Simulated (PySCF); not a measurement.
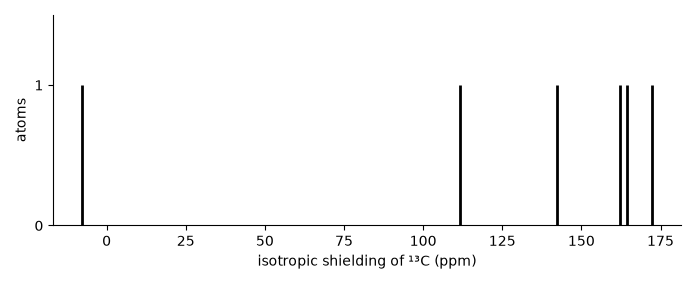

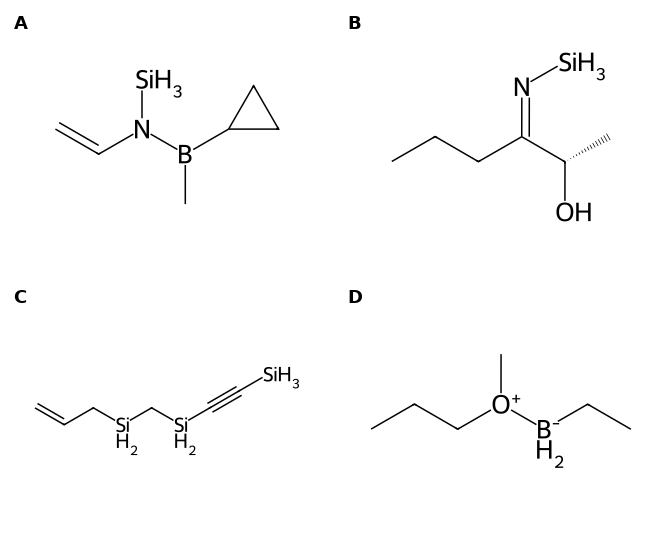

The sticks are computed shieldings of one of the molecules, for one fixed geometry (GFN2-xTB) with near-equal lines merged to their mean. Low shielding means a high chemical shift. Method: GIAO PBE0/pcSseg-1 NMR shielding, non-relativistic, gas phase (PySCF 2.14.0).

Which molecule gives this pattern?

Answer. B, `CCC/C(=N/[SiH3])[C@H](C)O`. Its 6 C atoms give lines at −7.9, 111.8, 142.4, 162.3, 164.5, 172.4 ppm.

The geometry is semi-empirical. Around B, Si such bond lengths and angles can be off by a tenth of an ångström or more and by several degrees, and values that hang on the shape move with them.

Timing: 4 timed runs behind this (PBE0/pcSseg-1 NMR shielding; inputs of 23 to 25 atoms) took 90 s to 2.1 min of wall time each, on one thread of Arm Neoverse N1. The hosts were shared with other jobs.
